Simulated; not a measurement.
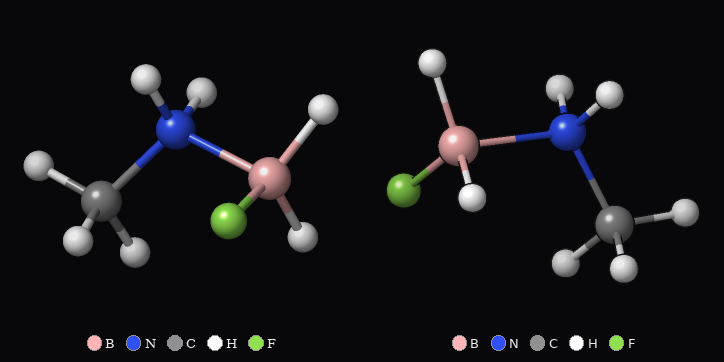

The same structure drawn twice, from different directions.

The computed structure is the end point of a PBE0-D4/def2-TZVP optimisation.

What is the molecular formula?

CH₇BFN, 11 atoms: 1 carbon, 7 hydrogen, 1 boron, 1 fluorine and 1 nitrogen.

Give the symmetry (Schoenflies symbol).

C1.

Count the bonded pairs by element.

3 C–H, 2 B–H, 2 N–H, 1 B–N, 1 C–N, 1 B–F. Sticks follow a distance rule.

More results for the same structure follow; atom numbers are the same in all pictures, views and colours differ.

**Geometry**

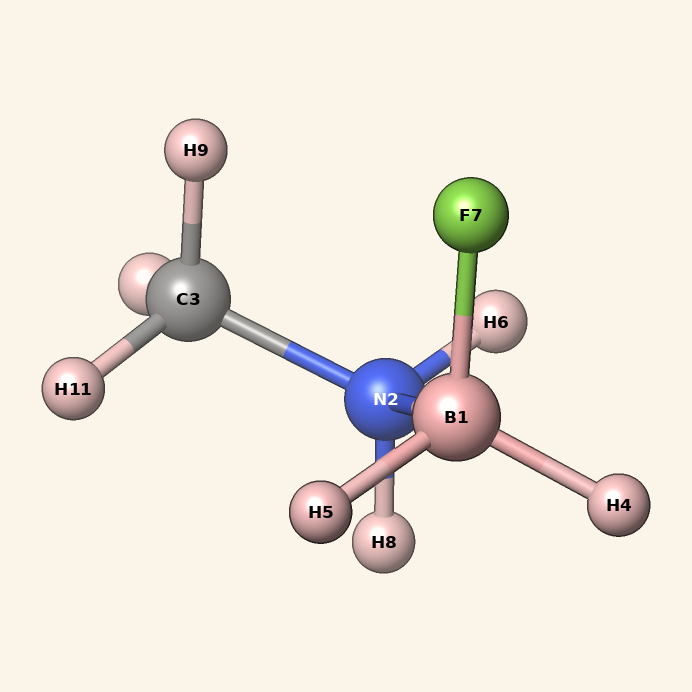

N2 lies behind B1. The molecule seen a little off the B1–N2 bond, B1 in front. Atoms fade into the background with distance from the viewer.

What is the torsion angle F7–B1–N2–C3? The sign is positive where the front bond must turn clockwise to cover the back bond.

−61°, synclinal (gauche). The bonds about B1–N2 are staggered.

**Dipole moment**

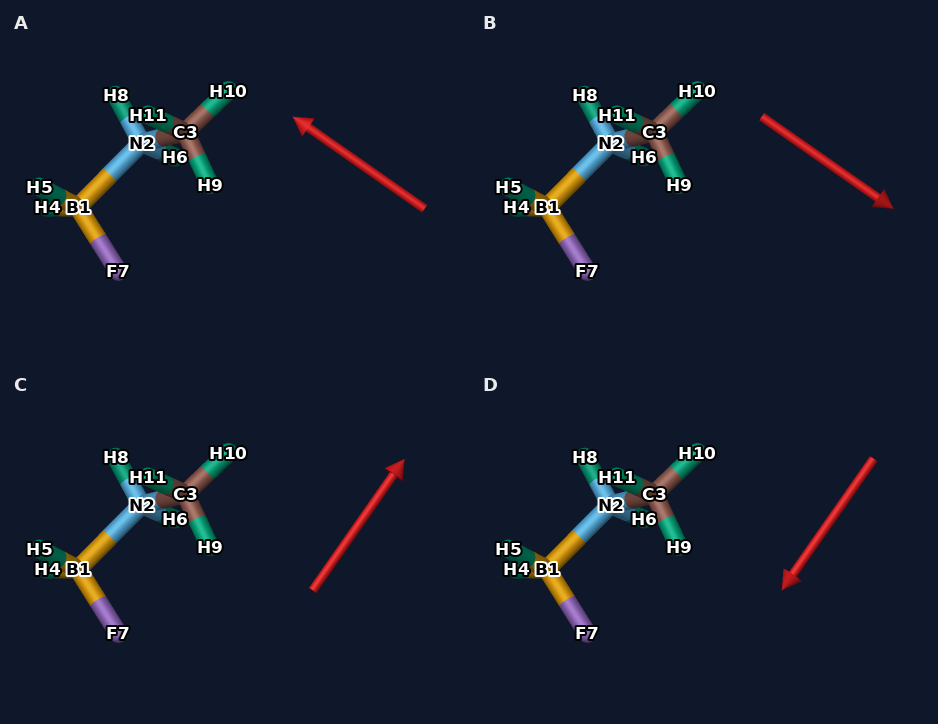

The same molecule four times, each with an arrow. Properties computed with RKS PBE0-D4/def2-TZVP.

Which arrow points along the dipole moment, from the negative to the positive end?

C. The dipole moment is 5.65 D; it points from the side of F7 to the side of H10 (the outermost atoms at the two ends).

**Thermal motion**

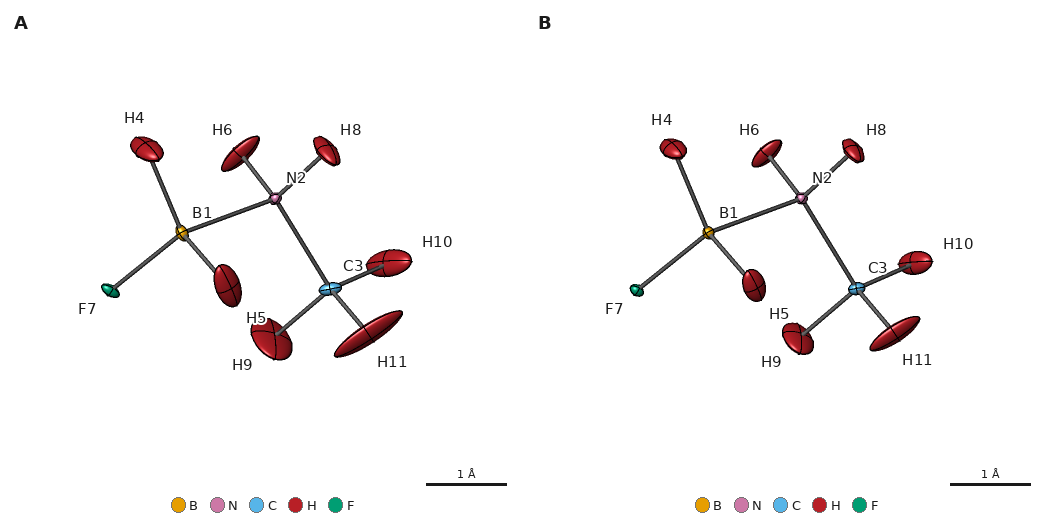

Displacement ellipsoids at the 50 % level, scaled by 0.7, from the internal vibrations of the free molecule (harmonic, no overall translation or rotation; no half-axis is drawn under 0.075 Å). Vibrations computed with RKS PBE0-D4/def2-TZVP. One panel is for 298 K, the other for 600 K.

Which panel is for 600 K?

A.

How much does the mean-square displacement of H11 grow, and why?

U_eq goes from 0.0469 to 0.0841 Å², a factor of 1.8. Modes below kT (417 cm⁻¹ at 600 K) grow about in proportion to T, and the lowest lies at 118 cm⁻¹; the mean-square amplitude of a mode is its zero-point value times coth(ħω/2kT), which comes close to 1 only above about 3kT.

**Charges**

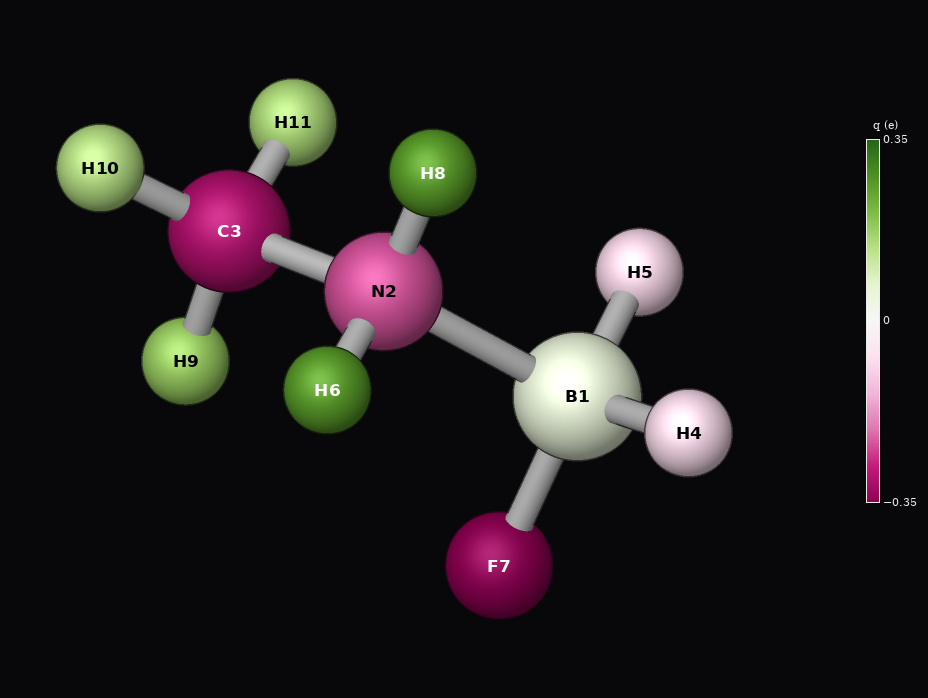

Atoms are coloured by their Mulliken charges. Method: RKS PBE0-D4/def2-TZVP.

Which atom carries the highest charge (most positive or least negative)?

H6, H8 (0.26 e).

And the lowest?

F7 (−0.35 e).

Give the Mulliken charges atom by atom.

```json
{"atom": "B1", "value (e)": "0.05"}
{"atom": "N2", "value (e)": "−0.24"}
{"atom": "C3", "value (e)": "−0.31"}
{"atom": "H4", "value (e)": "−0.07"}
{"atom": "H5", "value (e)": "−0.08"}
{"atom": "H6", "value (e)": "0.26"}
{"atom": "F7", "value (e)": "−0.35"}
{"atom": "H8", "value (e)": "0.26"}
{"atom": "H9", "value (e)": "0.18"}
{"atom": "H10", "value (e)": "0.14"}
{"atom": "H11", "value (e)": "0.15"}
```

Mulliken values depend strongly on the basis set and can even reverse the polarity of a bond.

Wall-clock times with 11 atoms in the input: PBE0-D4/def2-TZVP, 69 s; PBE0-D4/def2-TZVP vibrational analysis, 2.7 min. They ran on 4 threads of Intel Xeon at 2.5 GHz. Launch command: `dft run in.yaml --threads 4 --pin off --events-out ev --progress --plain --max-ram 9574MiB`. Each time covers all that its run computed. The hosts were shared, so the times are rough. The program was a development build.
